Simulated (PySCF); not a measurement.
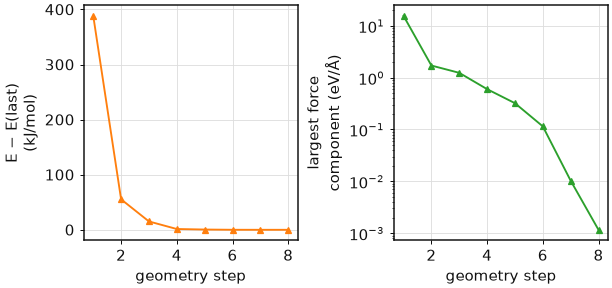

History of a geometry optimisation. The run: OF2 molecule, multiplicity 3, by PySCF, UKS-based PBE0, O def2-TZVP, F def2-TZVP; non-relativistic Hamiltonian; density fitting. The start has point group C2v, which is kept. A held symmetry can leave a saddle point.

The optimisation met its thresholds at geometry 8, counting the start as the first. The energy fell by about 390 kJ/mol from the first step to the last. The largest force component goes from about 16 eV/Å at the start to 1.2 × 10⁻³ eV/Å at the end.

Cost: the PySCF run behind this (3 atoms in its input) took 5.4 s (wall time) on 4 threads (processor not recorded).
